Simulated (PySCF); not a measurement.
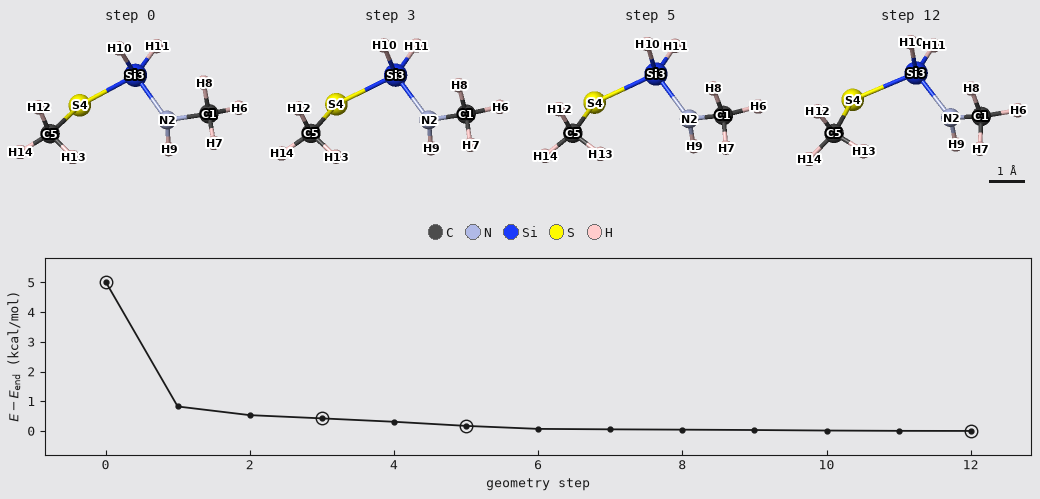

Frames of a relaxation of C2H9NSSi, marked on the history of the run. A ball-and-stick model, seen at a tilt.

The start comes from GFN2-xTB. Its atoms were then displaced at random by about 0.01 Å.

Computed with PySCF 2.14.0, density-fitted response routines, PBE0-D3(BJ)/def2-SVP geometry optimisation, gas phase. 

Question: What happens along the run?

Answer: The largest move after the best rigid fit is that of H9, 0.45 Å. Largest moves by element: H 0.45 Å, N 0.29 Å, S 0.27 Å, C 0.24 Å, Si 0.17 Å. Among the contacts that change: Si3–S4 2.093 → 2.139 Å, Si3–H11 1.453 → 1.497 Å, C5–H13 1.058 → 1.099 Å, C1–H7 1.068 → 1.104 Å. Bond angles that change, for instance: H6–C1–H7 111.2° → 107.6°, C1–N2–H9 110.9° → 114.4°, S4–Si3–H10 110.4° → 113.9°. Among other motions, groups turn about N2–Si3 by about 25°. After 12 geometry steps the energy has fallen by 5.03 kcal/mol. From step 0 to 3: H9 moves most (0.19 Å), energy −4.60 kcal/mol. From step 3 to 5: H8 moves most (0.19 Å), energy −0.25 kcal/mol. From step 5 to 12: H7 moves most (0.18 Å), energy −0.17 kcal/mol.

Cost: the PBE0-D3(BJ)/def2-SVP geometry optimisation behind this (14 atoms in its input) took 2 min of wall time on one thread of Arm Neoverse N1, with a peak memory of 0.52 GiB. The host was shared, so the time is rough.
